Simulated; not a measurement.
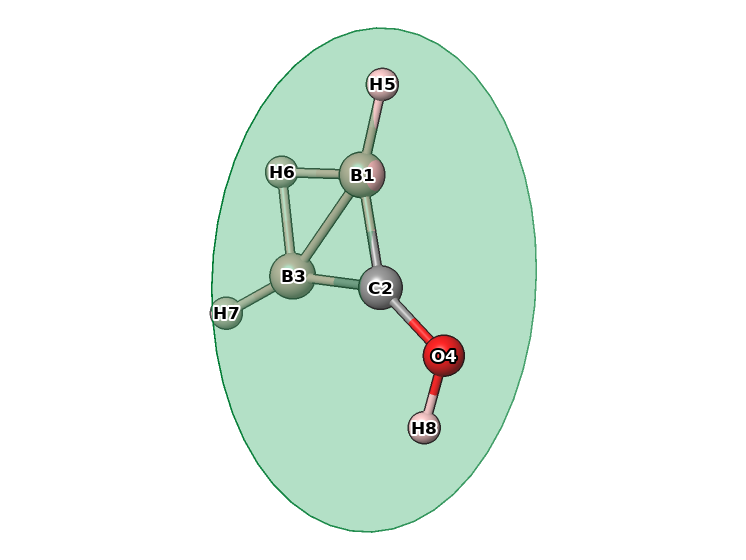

A disc through the centre of mass is drawn in. Distant atoms are faded towards the background colour. Computed geometry: PBE0-D4/def2-TZVP optimisation. No frequency run is at hand to confirm it as a minimum.

### Is the plane of the disc a mirror plane of the structure?

No. The point group is Cs, with 1 mirror plane, and this plane isn't one of its mirror planes.

Cost: the PBE0-D4/def2-TZVP run behind this (8 atoms in its input) needed 17 s of wall time on 2 threads of Intel Xeon Platinum 8259CL. The host was shared, and the program was a development build.
